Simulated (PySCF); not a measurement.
## Geometry relaxation of CH$_{5}$GaO

The run: geometry relaxation of CH$_{5}$GaO. Method and program: PBE0-D3(BJ)/def2-TZVPD geometry optimisation, gas phase (PySCF 2.14.0).

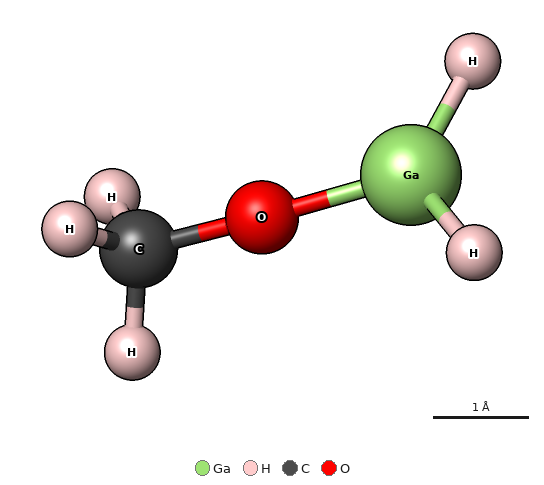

**Figure 1.** The starting structure (ball-and-stick view, seen at an oblique angle). Sticks mark near contacts.

Results in brief:

- outcome: converged
- total energy: −2040.851439 hartree
- dipole moment: 1.13 D
- point group: C1
- hardware: 1 CPU thread, shared host
- wall time: 2.5 min
- peak memory: 0.73 GiB

Input file:
```
{"job": {"xc": "PBE0", "basis": "def2-TZVPD", "d3": "d3bj", "grid": 2, "kind": "geom", "shake": 0.01}, "charge": 0, "multiplicity": 1, "parts": [{"atoms": "0-3", "charge": 0, "multiplicity": 1}, {"atoms": "4-7", "charge": 0, "multiplicity": 1}]}
Ga     0.260043    -0.409946    -0.472104
H     -0.325509    -1.802581    -0.758732
H      0.130550     0.830795    -1.429250
H      1.131285     0.669938     2.890200
C      1.686824     0.015347     2.230226
O      1.026740    -0.125309     0.995676
H      1.827302    -0.951048     2.722493
H      2.685815     0.481854     2.080146
```

The first line tells a small driver script what to run in PySCF; the rest is the geometry in Å.

Run as:
```bash
OMP_NUM_THREADS=1 python <driver script> task.json out
```

Output:
```
step   0  E = -2040.83542352  max force = 0.052800
step   1  E = -2040.84089115  max force = 0.017888
step   2  E = -2040.84243820  max force = 0.009995
step   3  E = -2040.84595125  max force = 0.023417
step   4  E = -2040.84629684  max force = 0.044020
step   5  E = -2040.85003689  max force = 0.018921
step   6  E = -2040.85113260  max force = 0.008008
step   7  E = -2040.85143170  max force = 0.000426
step   8  E = -2040.85143925  max force = 0.000323
optimisation converged
```

Trajectory as extended XYZ (Å, eV, eV/Å), 9 frames, from step=0 to step=8:
```
8
Properties=species:S:1:pos:R:3:forces:R:3 step=0 energy=-55533.96051
Ga    0.2600   -0.4099   -0.4721   -0.9931   0.1047  -1.9180
H    -0.3255   -1.8026   -0.7587   -0.0881  -0.4362  -0.0155
H     0.1305    0.8308   -1.4292    0.0710  -0.0453   0.0574
H     1.1313    0.6699    2.8902   -0.3092   0.1768   0.1934
C     1.6868    0.0154    2.2302    0.3888  -0.0042  -1.0578
O     1.0267   -0.1253    0.9957    1.4021   0.5403   2.7151
H     1.8273   -0.9510    2.7225   -0.0244  -0.0559  -0.0027
H     2.6858    0.4819    2.0802   -0.4472  -0.2803   0.0282
8
Properties=species:S:1:pos:R:3:forces:R:3 step=1 energy=-55534.10929
Ga    0.2419   -0.2999   -0.5242    0.2161  -0.2546   0.6407
H    -0.3116   -1.7549   -0.7707    0.1073   0.1516   0.0908
H     0.1519    0.9432   -1.4484    0.0051   0.0730  -0.0378
H     1.1485    0.5444    2.9834    0.0013  -0.0904   0.0478
C     1.6854   -0.0530    2.2350   -0.0139  -0.0260   0.1386
O     1.0661    0.0705    1.0123   -0.3692   0.2848  -0.9199
H     1.7364   -1.0890    2.5897    0.0002  -0.0630   0.0248
H     2.7048    0.3479    2.1820    0.0532  -0.0754   0.0149
8
Properties=species:S:1:pos:R:3:forces:R:3 step=2 energy=-55534.15139
Ga    0.2463   -0.2892   -0.5144    0.0729  -0.1645   0.2349
H    -0.2625   -1.7570   -0.6884    0.0041   0.0002  -0.0151
H     0.1434    0.9408   -1.4645   -0.0188  -0.0313  -0.0027
H     1.1465    0.5224    2.9907   -0.0223  -0.0422  -0.0154
C     1.6756   -0.0512    2.2192   -0.0527  -0.2192   0.0366
O     1.0644    0.1210    0.9919    0.0215   0.5140  -0.2220
H     1.7034   -1.1023    2.5363    0.0026  -0.0091   0.0096
H     2.7061    0.3246    2.1883   -0.0072  -0.0478  -0.0257
8
Properties=species:S:1:pos:R:3:forces:R:3 step=3 energy=-55534.24699
Ga    0.2849   -0.2415   -0.4508   -0.5089  -0.3072  -0.9857
H    -0.1029   -1.7343   -0.4368   -0.1351  -0.3470  -0.1027
H     0.0843    0.8753   -1.5259   -0.0258  -0.1099   0.0667
H     1.1303    0.4387    3.0003   -0.0202   0.0511  -0.0206
C     1.6466   -0.0536    2.1698   -0.1187  -0.4431  -0.1140
O     1.0925    0.3336    0.9531    0.8453   1.0540   1.2042
H     1.5828   -1.1412    2.3375    0.0134   0.0979  -0.0239
H     2.7046    0.2322    2.2119   -0.0499   0.0042  -0.0240
8
Properties=species:S:1:pos:R:3:forces:R:3 step=4 energy=-55534.25639
Ga    0.3666   -0.1684   -0.3132   -1.1608  -0.5347  -2.2636
H     0.1548   -1.6646   -0.0414   -0.1322  -0.4737  -0.0255
H     0.0166    0.7363   -1.5446   -0.0372  -0.1536   0.0847
H     1.0856    0.2945    2.9654   -0.0534   0.0667   0.0457
C     1.5881   -0.0672    2.0648    0.1515   0.0047   0.1666
O     1.1637    0.6604    0.9376    1.1837   0.9203   2.0070
H     1.3822   -1.1499    1.9812    0.0673   0.2073  -0.0033
H     2.6657    0.0681    2.2092   -0.0190  -0.0371  -0.0117
8
Properties=species:S:1:pos:R:3:forces:R:3 step=5 energy=-55534.35816
Ga    0.3181   -0.1997   -0.3990   -0.3825  -0.2515  -0.7738
H     0.0185   -1.7150   -0.2635   -0.0730  -0.2357  -0.0267
H     0.0242    0.7944   -1.5687   -0.0067  -0.0774   0.1007
H     1.1191    0.3624    3.0105   -0.0179   0.0913  -0.0433
C     1.6261   -0.0534    2.1336   -0.1269  -0.3058  -0.1933
O     1.1391    0.5269    0.9524    0.6311   0.6670   0.9729
H     1.4779   -1.1446    2.1564    0.0207   0.0656   0.0003
H     2.7003    0.1382    2.2373   -0.0446   0.0463  -0.0368
8
Properties=species:S:1:pos:R:3:forces:R:3 step=6 energy=-55534.38798
Ga    0.3256   -0.1920   -0.3931   -0.1415  -0.1381  -0.2910
H     0.0405   -1.7170   -0.2305   -0.0263  -0.0846  -0.0140
H     0.0091    0.7761   -1.5722   -0.0095  -0.0279   0.0508
H     1.1144    0.3484    3.0088   -0.0010   0.0542  -0.0223
C     1.6224   -0.0549    2.1261   -0.0997  -0.1628  -0.1266
O     1.1580    0.5744    0.9606    0.2847   0.3017   0.4118
H     1.4551   -1.1420    2.1149    0.0112   0.0248   0.0089
H     2.6981    0.1161    2.2444   -0.0179   0.0327  -0.0175
8
Properties=species:S:1:pos:R:3:forces:R:3 step=7 energy=-55534.39612
Ga    0.3366   -0.1859   -0.3817   -0.0002  -0.0059  -0.0167
H     0.0687   -1.7158   -0.1903    0.0038   0.0006  -0.0041
H    -0.0061    0.7566   -1.5694   -0.0139   0.0061   0.0016
H     1.1089    0.3357    3.0020    0.0000   0.0083   0.0012
C     1.6157   -0.0574    2.1137   -0.0088   0.0118   0.0062
O     1.1774    0.6215    0.9665    0.0164  -0.0219   0.0080
H     1.4298   -1.1396    2.0715   -0.0023   0.0033   0.0013
H     2.6924    0.0941    2.2468    0.0050  -0.0023   0.0026
8
Properties=species:S:1:pos:R:3:forces:R:3 step=8 energy=-55534.39632
Ga    0.3353   -0.1883   -0.3846    0.0034  -0.0055  -0.0033
H     0.0655   -1.7185   -0.1987    0.0045  -0.0013  -0.0034
H    -0.0087    0.7592   -1.5682   -0.0105   0.0032   0.0053
H     1.1098    0.3409    3.0016    0.0031   0.0059   0.0014
C     1.6174   -0.0567    2.1157   -0.0164   0.0023   0.0067
O     1.1777    0.6149    0.9653    0.0166  -0.0030  -0.0067
H     1.4325   -1.1393    2.0798   -0.0009   0.0008   0.0007
H     2.6940    0.0969    2.2481    0.0002  -0.0024  -0.0008
```

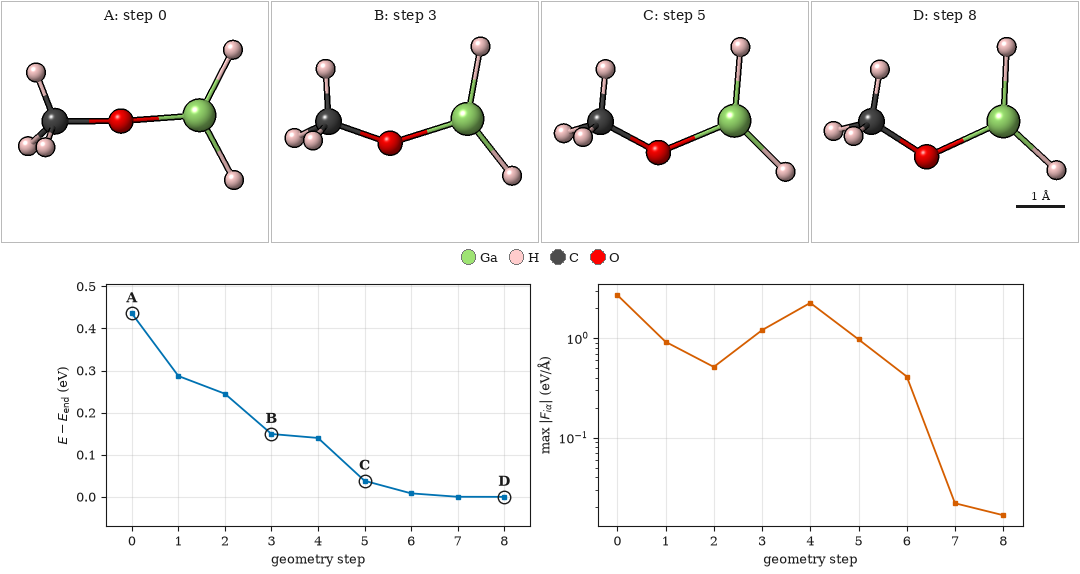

**Figure 2.** Frames of the relaxation (ball-and-stick view, seen at a tilt) above the curves, on which the letters mark them (steps are counted from 0).

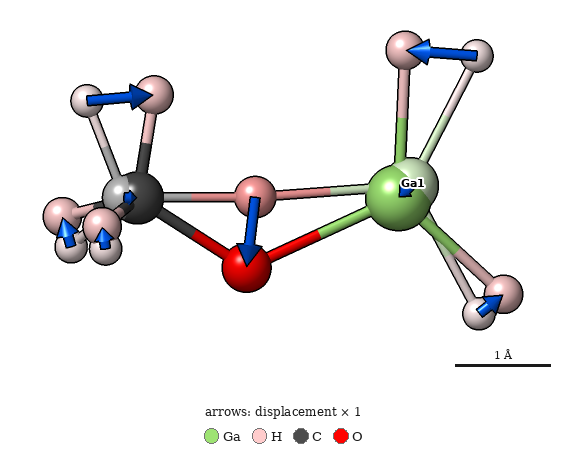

**Figure 3.** Start (faint) and end (solid) with the displacements as blue arrows, at true length (ball-and-stick view, seen at a tilt). The two geometries are laid on each other by the best rigid fit. The atom that moves furthest after the best rigid fit is H2 (0.77 Å). By element the largest moves are H 0.77 Å, O 0.75 Å, Ga 0.18 Å, C 0.14 Å. Among the contacts that change: Ga1–O6 1.680 → 1.782 Å, Ga1–H2 1.538 → 1.565 Å, Ga1–H3 1.572 → 1.555 Å, C5–H8 1.113 → 1.096 Å. Among the angles that change: Ga1–O6–C5 175.9° → 123.6°, H2–Ga1–H3 124.7° → 130.4°, H2–Ga1–O6 119.3° → 115.6°. Over 8 geometry steps the energy falls by 0.436 eV. The largest force component goes from 2.7 to 0.017 eV/Å. (Atoms are counted from 1 in the order of the input.)

Hardware: one thread of Arm Neoverse N1. The machine was shared with other jobs.
